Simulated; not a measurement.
# How settings change the result for liquid tetramethoxysilane at 280 K (105 atoms), part 2 of 3

Aim: see how far forces, energy, pressure and gap of liquid tetramethoxysilane at 280 K (105 atoms) move when the settings change, and what each change costs. A setting counts as converged where the r.m.s. difference of forces stays under 1 % of the r.m.s. force.

Kohn-Sham DFT, PBE+D3(BJ), PAW (set soft_2), plane waves.

The cell: 20 C, 20 O, 5 Si and 60 H. The network of contacts between molecules at the start is that of the classical potential that made the cell. The density was typed from a rule of thumb and may lie off the real one at this temperature. Only the Γ point is sampled, in a cell whose shortest periodic width is 11 Å.

So far. Step 3 (Functional revPBE+D3(BJ)): Forces differ from the reference by 60 meV/Å r.m.s., 7.6 % of their size; the pressure by +0.41 GPa and the gap by +0.16 eV.

## 4. Functional HSE06+D3(BJ)

HSE06 mixes in a quarter of exact exchange at short range, which counters self-interaction, at a higher cost. Besides, the parameters of the dispersion term change with the functional.

This step: Kohn-Sham DFT, HSE06+D3(BJ), PAW (set soft_2), plane waves.

Input file input.yaml:

```yaml
crystal:
  lattice:
    - [10.70579, 0.0, 0.0]
    - [0.0, 10.70579, 0.0]
    - [0.0, 0.0, 10.70579]
  atoms:
    [... the 105 atom lines of step 2 ...]
kpoints:
  mp_grid: { grid: [1, 1, 1] }
hamiltonian:
  xc: hse06
  dispersion: d3bj
scf:
  occupations: { method: fermi_dirac, width: 0.05 }
output:
  forces: true
  stress: true
  populations: true
  dos:
    method: { smearing: { sigma: 0.15 } }
    de: 0.1
    projected: { site_lists: { C: [C], H: [H], O: [O], Si: [Si] } }
  eigenvalues: true
```

Run with:

```
> dft run input.yaml --threads 4 --pin off --max-ram 8192MiB --backend cpu --events-out ev --progress --plain --runs-dir out
```

Numbers of over 12 decimals in the logs are rounded to 6 here.

The log of the run:

```text
Warning: output.stress: scf.convergence.dr2_threshold = 1e-7 eV (the SCF's general default) is looser than the 1.6e-9 eV advised for a printed stress (1e-10 eV for each atom of the cell: 105, of which 16 are counted). What an SCF threshold leaves in a stress goes as its square root, and in the free energy as the threshold itself, and one threshold admits the most on a small cell: [...]
Warning: output.stress: scf.exx.energy_threshold = 1e-6 eV is looser than the 1.6e-7 eV advised for a stress under a hybrid functional (1e-8 eV for each atom of the cell: 105, of which 16 are counted). Every SCF of the exchange loop can meet its threshold on dr2 while the loop round them stops early: [...]
exact exchange: scf.exx.singularity resolves to wigner_seitz, which cuts the screened interaction at the faces of the exchange supercell's Wigner-Seitz cell, so that each pair interacts once, at the shortest of its separations (the periodic images that this leaves out come, [...]
[...]
Crystal: 105 atoms, lattice volume = 1227.033 Å³
Basis set: ecut = 420 eV, 23871 PW (Γ), exchange–correlation on 144×144×144 points (8 copies of the dense FFT grid, shifted against one another)
Bands: 245, of which v1, the nominal top of the filled ones, is band 140 counted from 1 (139 counted from 0)
Symmetry: 1 space group operations
[...]
k-points: 1
[...]
SCF iter   1: F=—  HF=-20514.955917 eV  |F-HF|=—  |Δ(HF+E_count)|=         —  Δρ=3.86e-3  dr2=2.36e-1  ethr=1.77e-3  ⟨swp⟩=16.0  Hψ=1388  notcnv=0
[...]
SCF iter   4: F=-20514.936685 eV  HF=-20514.937164 eV  |F-HF|=4.79e-4  |Δ(HF+E_count)|=   2.81e-3  Δρ=3.66e-4  dr2=1.17e-3  ethr=2.70e-6  ⟨swp⟩=3.0  Hψ=527  notcnv=0
SCF 1 stopped early in 4 iterations: F = -20514.936685 eV  dr2 = 1.17e-3
[...]
Exchange kernel: α = 0.2500, screened, ω = 0.2079 Å⁻¹, Wigner–Seitz truncation, v(0) = 936.9443 eV·Å³, q-mesh 1×1×1, nearest image of the exchange supercell L = 10.71 Å, pair-density grid 54×54×54, without the augmentation charges, whose exchange is taken in its separable form (sized by the pseudopotential files, 72×72×72 at the most)
Frozen-core exchange: fock
SCF iter   1: F=—  HF=-20517.228236 eV  |F-HF|=—  |Δ(HF+E_count)|=         —  Δρ=5.32e-3  dr2=2.54e-1  ethr=4.18e-6  ⟨swp⟩=14.0  Hψ=1402  notcnv=0
[...]
SCF iter   4: F=—  HF=-20517.204463 eV  |F-HF|=—  |Δ(HF+E_count)|=   4.94e-3  Δρ=3.32e-4  dr2=1.11e-3  ethr=3.22e-7  ⟨swp⟩=3.0  Hψ=778  notcnv=0
eigensolver tolerance schedule: the retry pair's looser diagonalisation over-reported the residual by 0.11 of it (diagonalisation noise at 0.12 of the residual, at the tolerance the schedule requests for it); recorded, not acted on — ethr = c·dr2/N_el stays at c = 1.0e-1
SCF iter   5: F=—  HF=-20517.204240 eV  |F-HF|=—  |Δ(HF+E_count)|=   2.23e-4  Δρ=5.80e-5  dr2=2.16e-4  ethr=2.91e-7  ⟨swp⟩=3.0  Hψ=469  notcnv=0
[...]
SCF iter   7: F=-20517.205466 eV  HF=-20517.205470 eV  |F-HF|=3.57e-6  |Δ(HF+E_count)|=   1.06e-4  Δρ=2.71e-5  dr2=1.32e-5  ethr=9.72e-9  ⟨swp⟩=4.0  Hψ=634  notcnv=0
SCF 2 stopped early in 7 iterations: F = -20517.205466 eV  dr2 = 1.32e-5
  Residual-converged pass: ⟨swp⟩=3.0  Hψ=519  notcnv=0  max |occ|·‖R‖ = 3.5e-6 eV (tolerance 6.7e-6 eV)  dr2=1.32e-5  dr2_onsite=2.40e-7  max |Δocc| = 0.0e0
[...]
hybrid outer 1: dexx = +7.739e-2 eV, tail = 8.86e-5 eV
[...]
Frozen-core exchange: fock
SCF iter   1: F=—  HF=-20517.204598 eV  |F-HF|=—  |Δ(HF+E_count)|=         —  Δρ=4.05e-5  dr2=1.51e-5  ethr=1.58e-7  ⟨swp⟩=10.0  Hψ=766  notcnv=0
[...]
SCF iter   5: F=-20517.204594 eV  HF=-20517.204594 eV  |F-HF|=7.13e-10  |Δ(HF+E_count)|=   7.82e-9  Δρ=4.50e-7  dr2=2.62e-9  ethr=9.06e-12  ⟨swp⟩=3.0  Hψ=480  notcnv=0
SCF 3 converged in 5 iterations: F = -20517.204594 eV  dr2 = 2.62e-9
[...]
hybrid outer 2: dexx = +1.358e-6 eV, tail = 1.73e-8 eV, Δε = 1.53e-3 eV (about 2.26e-5 eV left of the loop's levels), ΔF = 5.17e-3 eV/Å (tail 3.70e-4)
hybrid SCF converged: 2 outer / 12 inner (+4 warm-up), last move |dexx| = 1.36e-6 eV, tail = 1.73e-8 eV
Stability not checked: this state was not tested for a lower state beside it, because the functional holds exact exchange (a hybrid, or Hartree-Fock), whose exchange loop this test does not read (fock_operator; see scf.lower_state_search)
Free energy (F): -20517.204594 eV
Frozen-core exchange: fock
[...]
Internal energy: -20517.204594 eV  (E = F + TS)
E sigma→0 (E₀):  -20517.204594 eV
Fermi energy:    0.422170 eV
[...]
Σ components = -20517.204594   (vs F -20517.204594, Δ=0.00e0)
--- Forces (eV/Å), atoms counted from 1 ---
  atom   1  C     -0.74602192    -0.14645120    -0.42521591
  atom   2  O      0.51184979     0.55958734    -0.02351270
  atom   3  Si    -0.41180193    -0.26839855    -0.43012531
  atom   4  O      1.55473343    -0.29193168     0.97344976
[...]
atom 105  H     -0.14245041    -0.96856759     0.24985485
  max |Σ_I F_I| component: 2.41e-4 eV/Å
--- Stress (GPa, compression-positive) ---
       -0.652085      -0.928880      -0.203061
       -0.928877      -0.575218      -0.411521
       -0.203059      -0.411522      -0.510134
  P = ⅓ Tr σ = -0.5791 GPa (-5.791 kbar)
--- Band table (eV) ---
[...]
--- Löwdin populations: 105 sites ---
  site symbol       q [e]
     0      C      4.2017
     1      O      6.6072
     2     Si      2.1895
[...]
104      H      0.8030
  spilling = 0.015744 (of n_electrons = 280.000000)
```

Wall time 2.1 min (4 threads of Arm Neoverse V2, shared host); peak memory 2.6 GiB; 7.8 min of CPU time.

The program notes that the exchange threshold is loose for the stress and the SCF threshold is loose for the stress.

Forces differ from the reference by 200 meV/Å r.m.s., 26 % of their size; the pressure by -2.3 GPa and the gap by +1.5 eV. It took 2.1 min and 16 cycles; the reference's time can't be set against it, since the two runs asked for unlike analyses.

Numbers from this run:

```
free energy                                      : -20517.2046 eV
free energy per atom                             : -195.4019 eV/atom
SCF cycles                                       : 16
pressure                                         : -0.5791 GPa
r.m.s. force component                           : 0.8089 eV/Å
longest force                                    : 3.12 eV/Å
Fermi energy                                     : 0.4222 eV
gap (highest filled to lowest empty level) : 6.674 eV
spilling of the projection                       : 0.01574
```

Length of the force by element:

| element | coordination | atoms | mean length of the force (eV/Å) | spread | least | most |
| --- | --- | --- | --- | --- | --- | --- |
| C | all | 20 | 1.88 | 0.806 | 0.634 | 3.12 |
| H | all | 60 | 1.07 | 0.577 | 0.111 | 2.65 |
| O | all | 20 | 1.10 | 0.438 | 0.477 | 2.07 |
| Si | all | 5 | 1.04 | 0.302 | 0.653 | 1.47 |

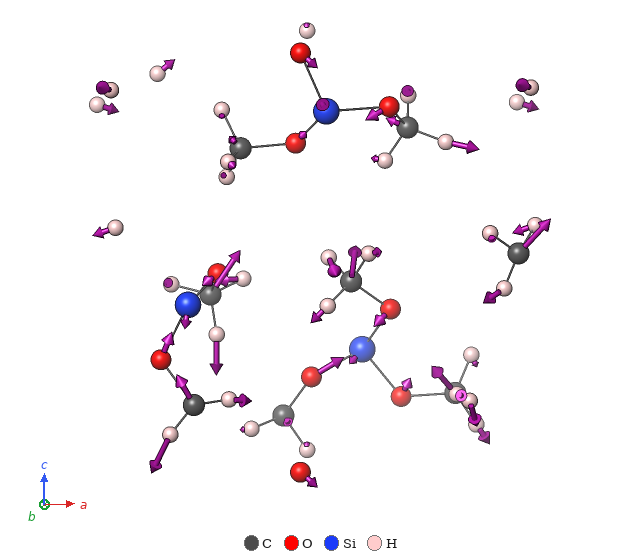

Forces as arrows; the longest in the cell is 3.12 eV/Å. Drawn is a slice 4 Å thick, seen along the normal of the ac plane. Bonds to atoms that aren't drawn are left out.

Löwdin charges by element (they lack the spilled electrons, 0.042 e an atom on average):

| element | coordination | atoms | mean charge (e) | spread | least | most |
| --- | --- | --- | --- | --- | --- | --- |
| C | all | 20 | -0.208 | 0.0159 | -0.239 | -0.169 |
| H | all | 60 | 0.192 | 0.0161 | 0.157 | 0.229 |
| O | all | 20 | -0.601 | 0.0072 | -0.615 | -0.586 |
| Si | all | 5 | 1.81 | 0.0089 | 1.80 | 1.82 |

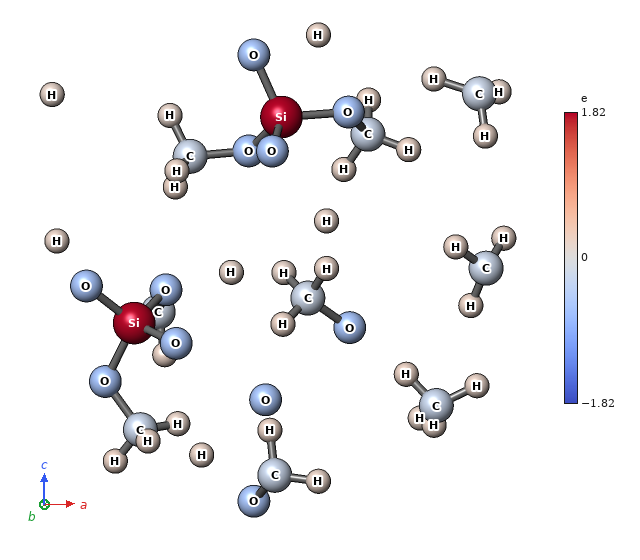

Atoms coloured by Löwdin charge. Drawn is a slice 4 Å thick, seen along the normal of the ac plane. Bonds to atoms that aren't drawn are left out.

Density of states as counts of states in windows of 1 eV (from the Fermi level), total and the larger projections:

| from (eV) | to (eV) | total | O p | C p | H s | C s |
| --- | --- | --- | --- | --- | --- | --- |
| -18 | -16 | 0.0 | 0.0 | 0.0 | 0.0 | 0.0 |
| -16 | -15 | 5.9 | 1.1 | 0.1 | 1.6 | 2.3 |
| -15 | -14 | 33.8 | 5.2 | 1.0 | 9.9 | 13.4 |
| -14 | -13 | 0.3 | 0.0 | 0.0 | 0.1 | 0.1 |
| -13 | -11 | 0.0 | 0.0 | 0.0 | 0.0 | 0.0 |
| -11 | -10 | 10.0 | 4.0 | 2.5 | 1.3 | 0.3 |
| -10 | -9 | 26.6 | 11.2 | 8.8 | 3.6 | 0.2 |
| -9 | -8 | 34.6 | 11.5 | 14.8 | 6.8 | 0.1 |
| -8 | -7 | 46.8 | 15.4 | 20.5 | 9.3 | 0.1 |
| -7 | -6 | 2.0 | 0.7 | 0.8 | 0.4 | 0.0 |
| -6 | -5 | 11.1 | 5.4 | 2.3 | 2.3 | 0.0 |
| -5 | -4 | 40.2 | 23.2 | 6.7 | 7.7 | 0.0 |
| -4 | -3 | 28.7 | 20.8 | 2.9 | 4.3 | 0.0 |
| -3 | 3 | 0.0 | 0.0 | 0.0 | 0.0 | 0.0 |
| 3 | 4 | 2.7 | 0.0 | 0.2 | 1.0 | 0.5 |
| 4 | 5 | 18.3 | 0.5 | 2.9 | 4.3 | 1.8 |

Between -26 and -18 eV lie 40 more states.

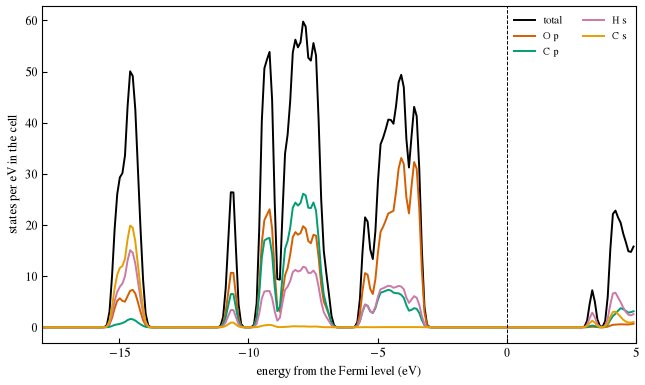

Total and projected density of states, with the broadening of the input.

The levels nearest the highest filled one (over half full), pooled over k-points and spins:

| level less the highest filled one (eV) | occupation |
| --- | --- |
| -0.222 | 2 |
| -0.173 | 2 |
| -0.143 | 2 |
| -0.0766 | 2 |
| -0.0509 | 2 |
| 0 | 2 |
| 6.67 | 0 |
| 7.39 | 0 |
| 7.45 | 0 |
| 7.54 | 0 |
| 7.61 | 0 |
| 7.75 | 0 |

## 5. Dispersion D3(BJ)+ATM

The three-body term is added to the pairwise D3(BJ) of the reference. Such a term doesn't depend on the density, so the levels stay.

This step: Kohn-Sham DFT, PBE+D3(BJ) with three-body term, PAW (set soft_2), plane waves.

input.yaml, as its differences from that of step 4:

```diff
@@ -10,4 +10,4 @@
 hamiltonian:
-  xc: hse06
-  dispersion: d3bj
+  xc: pbe
+  dispersion: d3bjatm
 scf:
@@ -17,3 +17,3 @@
   stress: true
-  populations: true
+  populations: intrinsic
   dos:
```

The log of the run:

```text
[...]
Crystal: 105 atoms, lattice volume = 1227.033 Å³
Basis set: ecut = 420 eV, 23871 PW (Γ), exchange–correlation on 144×144×144 points (8 copies of the dense FFT grid, shifted against one another)
Bands: 245, of which v1, the nominal top of the filled ones, is band 140 counted from 1 (139 counted from 0)
Symmetry: 1 space group operations
[...]
k-points: 1
[...]
SCF iter   1: F=—  HF=-20515.472877 eV  |F-HF|=—  |Δ(HF+E_count)|=         —  Δρ=3.84e-3  dr2=2.33e-1  ethr=1.77e-3  ⟨swp⟩=5.0  Hψ=1068  notcnv=0  defer=87
[...]
SCF iter   8: F=—  HF=-20515.450405 eV  |F-HF|=—  |Δ(HF+E_count)|=   3.46e-6  Δρ=4.70e-6  dr2=4.37e-7  ethr=2.22e-9  ⟨swp⟩=2.0  Hψ=286  notcnv=0  defer=96
SCF iter   9: F=-20515.450404 eV  HF=-20515.450404 eV  |F-HF|=8.79e-8  |Δ(HF+E_count)|=   4.30e-7  Δρ=2.37e-6  dr2=7.45e-8  ethr=3.57e-11  ⟨swp⟩=16.0  Hψ=1800  notcnv=0
SCF 1 converged in 9 iterations: F = -20515.450404 eV  dr2 = 7.45e-8
[...]
SCF converged after 9 iterations
Free energy (F): -20515.450404 eV
[...]
Internal energy: -20515.450404 eV  (E = F + TS)
E sigma→0 (E₀):  -20515.450404 eV
Fermi energy:    0.876319 eV
[...]
Σ components = -20515.450404   (vs F -20515.450404, Δ=0.00e0)
--- Forces (eV/Å), atoms counted from 1 ---
  atom   1  C     -0.64883329     0.03927151    -0.43191457
  atom   2  O      0.06930583     0.58963497     0.20972405
  atom   3  Si    -0.35316155    -0.28941375    -0.40744817
  atom   4  O      1.34248566    -0.75119060     1.14621174
[...]
atom 105  H     -0.21909264    -0.69967909     0.19485849
  max |Σ_I F_I| component: 1.97e-4 eV/Å
--- Stress (GPa, compression-positive) ---
        1.706775      -0.907617      -0.194050
       -0.907615       1.754968      -0.496036
       -0.194050      -0.496036       1.814209
  P = ⅓ Tr σ = 1.7587 GPa (17.587 kbar)
--- Band table (eV) ---
[...]
--- intrinsic populations: 105 sites ---
  site symbol       q [e]
     0      C      4.3037
     1      O      6.6548
     2     Si      2.2709
[...]
104      H      0.8197
  spilling = 0.000000 (of n_electrons = 280.000000)
```

The job ended after 11 s (4 threads; peak memory 1.2 GiB; 42 s of CPU time).

Forces differ from the reference by 0.24 meV/Å r.m.s., 0.030 % of their size; the pressure by +0.048 GPa.

## 6. Cutoff 200 eV

A lower cutoff means fewer plane waves; the question is what that does to the forces. It goes from 420 to 200 eV.

This step: Kohn-Sham DFT, PBE+D3(BJ), PAW (set soft_2), plane waves.

input.yaml, as its differences from that of step 5:

```diff
@@ -11,3 +11,3 @@
   xc: pbe
-  dispersion: d3bjatm
+  dispersion: d3bj
 scf:
@@ -17,3 +17,3 @@
   stress: true
-  populations: intrinsic
+  populations: true
   dos:
@@ -23 +23,3 @@
   eigenvalues: true
+basis:
+  ecutwfc: "200 eV"
```

The log of the run:

```text
Warning: basis.ecutwfc = 200 eV is below the records' recommended 420 eV, and the density's cutoff is lower with it unless basis.ecutrho_ratio is high enough to keep the records' density cutoff: compare with a run at a higher cutoff
[...]
Crystal: 105 atoms, lattice volume = 1227.033 Å³
Basis set: ecut = 200 eV, 7881 PW (Γ), exchange–correlation on 100×100×100 points (8 copies of the dense FFT grid, shifted against one another)
Bands: 245, of which v1, the nominal top of the filled ones, is band 140 counted from 1 (139 counted from 0)
Symmetry: 1 space group operations
[...]
k-points: 1
[...]
SCF iter   1: F=—  HF=-20346.345347 eV  |F-HF|=—  |Δ(HF+E_count)|=         —  Δρ=8.23e-2  dr2=3.28e1  ethr=1.77e-3  ⟨swp⟩=6.0  Hψ=1142  notcnv=0  defer=42
[...]
SCF iter  10: F=-20335.619935 eV  HF=-20335.619935 eV  |F-HF|=4.44e-8  |Δ(HF+E_count)|=   6.54e-8  Δρ=2.37e-6  dr2=5.77e-8  ethr=3.57e-11  ⟨swp⟩=18.0  Hψ=1658  notcnv=0
SCF 1 converged in 10 iterations: F = -20335.619935 eV  dr2 = 5.77e-8
[...]
SCF converged after 10 iterations
Free energy (F): -20335.619935 eV
[...]
Internal energy: -20335.619935 eV  (E = F + TS)
E sigma→0 (E₀):  -20335.619935 eV
Fermi energy:    0.937052 eV
[...]
--- Forces (eV/Å), atoms counted from 1 ---
  atom   1  C      0.52397715     1.66071887    -0.39725971
  atom   2  O     -1.14110100    -0.36778809     0.50039157
  atom   3  Si    -0.24159133    -0.16773934    -0.42353825
  atom   4  O      1.24389942    -1.83056380     1.85816166
  atom   5  C     -0.62981350     1.27348632    -1.67511794
  atom   6  O     -1.05536362     0.73929720    -0.47429870
  atom   7  C      0.95418302    -1.87377899     1.50433885
  atom   8  O      1.65769063    -0.36124941    -1.07467611
  atom   9  C     -1.29997621     1.18423067     2.70205453
  atom  10  H     -0.47088942     0.29374465    -0.07223336
  atom  11  H      0.24698373    -0.33926163    -0.50795291
  atom  12  H      0.33442168    -0.45126821     0.80918607
  atom  13  H      0.15539722    -0.12900822    -0.05197064
  atom  14  H     -0.83069089     0.88731763    -0.29277927
[...]
atom 104  H      0.16132988    -0.04563567     0.44031794
  atom 105  H     -0.21720897    -0.62771395     0.23726155
  max |Σ_I F_I| component: 2.36e-4 eV/Å
--- Stress (GPa, compression-positive) ---
        4.931910      -0.978504      -0.111196
       -0.978505       4.818634      -0.869508
       -0.111199      -0.869508       4.713396
  P = ⅓ Tr σ = 4.8213 GPa (48.213 kbar)
--- Band table (eV) ---
[...]
--- Löwdin populations: 105 sites ---
  site symbol       q [e]
     0      C      4.1994
     1      O      6.6275
     2     Si      2.1832
[...]
104      H      0.8047
  spilling = 0.014151 (of n_electrons = 280.000000)
```

Elapsed: 4.7 s, on 4 threads; peak memory 0.58 GiB.

The program notes that the cutoff lies under the one recommended for these potentials.

Forces differ from the reference by 649 meV/Å r.m.s., 83 % of their size, far over a tolerance of 1 %; the energy by +1714 meV/atom, the pressure by +3.1 GPa and the gap by -0.16 eV. The setting is coarser than the default on purpose.

## 7. A changed input

A doubtful change is made on purpose, to see how the program answers.

input.yaml, the sections that differ from step 6:

```yaml
crystal:
  lattice:
    - [20.23101078, 0.0, 0.0]
    - [0.0, 20.23101078, 0.0]
    - [0.0, 0.0, 20.23101078]
  atoms:
    [... the 105 atom lines of step 2 ...]
scf:
  occupations: { method: fermi_dirac, width: 0.05 }
  max_iter: 50
output:
  forces: true
# kpoints, hamiltonian: as in step 6
# basis: removed
```

The log of the run:

```text
[...]
Crystal: 105 atoms, lattice volume = 8280.427 Å³
Basis set: ecut = 420 eV, 161931 PW (Γ), exchange–correlation on 288×288×288 points (8 copies of the dense FFT grid, shifted against one another)
Bands: 245, of which v1, the nominal top of the filled ones, is band 140 counted from 1 (139 counted from 0)
Symmetry: 1 space group operations
[...]
k-points: 1
[...]
SCF iter   1: F=—  HF=-20143.623547 eV  |F-HF|=—  |Δ(HF+E_count)|=         —  Δρ=1.51e-2  dr2=3.61e1  ethr=1.77e-3  ⟨swp⟩=6.0  Hψ=783  notcnv=0  defer=44
[...]
SCF iter   4: F=—  HF=-20141.869291 eV  |F-HF|=—  |Δ(HF+E_count)|=   3.06e-1  Δρ=5.65e-3  dr2=4.85e0  ethr=1.77e-3  ⟨swp⟩=2.0  Hψ=240  notcnv=0  defer=2
automatic band count: iteration 4 solves 184 bands in place of 245: the levels show a gap, and the empty bands left out lie too high to hold charge; the band table lists the bands solved (type scf.n_extra_bands for more)
SCF iter   5: F=—  HF=-20141.778088 eV  |F-HF|=—  |Δ(HF+E_count)|=   9.12e-2  Δρ=5.49e-3  dr2=3.81e0  ethr=1.73e-3  ⟨swp⟩=2.0  Hψ=240  notcnv=0  defer=1
[...]
SCF iter  20: F=-20141.707450 eV  HF=-20141.707450 eV  |F-HF|=3.42e-7  |Δ(HF+E_count)|=   8.09e-7  Δρ=1.81e-6  dr2=3.92e-7  ethr=3.57e-10  ⟨swp⟩=3.0  Hψ=547  notcnv=0
SCF 1 converged in 20 iterations: F = -20141.707450 eV  dr2 = 3.92e-7
[...]
SCF converged after 20 iterations
Free energy (F): -20141.707450 eV
[...]
Internal energy: -20140.301699 eV  (E = F + TS)
E sigma→0 (E₀):  -20141.004575 eV
Entropy (-TS):   -1.405751 eV (-13.388 meV/atom)
Fermi energy:    -5.647654 eV
[...]
--- Forces (eV/Å), atoms counted from 1 ---
  atom   1  C      1.11688526     1.14946164     0.25860781
  atom   2  O      1.10234011     0.22365329    -0.51447957
  atom   3  Si    -0.00727005     0.10960117    -0.04428259
  atom   4  O      0.02921578     1.34402512    -0.94826754
  atom   5  C     -0.46083984     0.75179123    -0.64255668
  atom   6  O      0.80214441    -0.79798517     1.05964855
  atom   7  C      1.09254876    -0.39539746     0.15196888
  atom   8  O     -1.57579796     0.03859725    -0.02794770
  atom   9  C     -0.71826771    -0.96478730     0.76580949
  atom  10  H     -1.56301979    -0.21466549     2.27017533
  atom  11  H      1.64348532    -2.09792297    -0.51276315
  atom  12  H     -2.01983600    -0.27607165    -2.09323753
  atom  13  H     -1.51864279    -0.46766121     2.36019361
  atom  14  H      0.66172305    -2.68680725    -1.07230774
[...]
atom 104  H     -0.94738080     0.69070523     2.43028426
  atom 105  H      0.80102837    -2.55190321     0.47086867
  max |Σ_I F_I| component: 5.07e-5 eV/Å
```

Wall time 60 s (4 threads); peak memory 6.5 GiB.

The SCF closed, but on a changed input, so its numbers are not taken as the system's.

The fault in the input: a lattice typed in bohr (crystal.lattice). The fix is to type the lattice in Å.

How far it lies from the reference, the plane-wave single point:

| Property | Result |
| --- | --- |
| r.m.s. difference of force components | 1734 meV/Å |
| longest difference of force vectors | 6146 meV/Å |
| force difference over r.m.s. force | 220.8 % |

(Part 2 of 3 ends here.)

[Logs are printed without paths, hosts, clocks, repeated set-up lines and the standing remarks that a program may print on its own settings, such as how far it seeks lower states.]

[Hosts, paths, dates, database ids (printed as entryN), source tags and the programs' standing remarks are cut or masked in the printed files.]
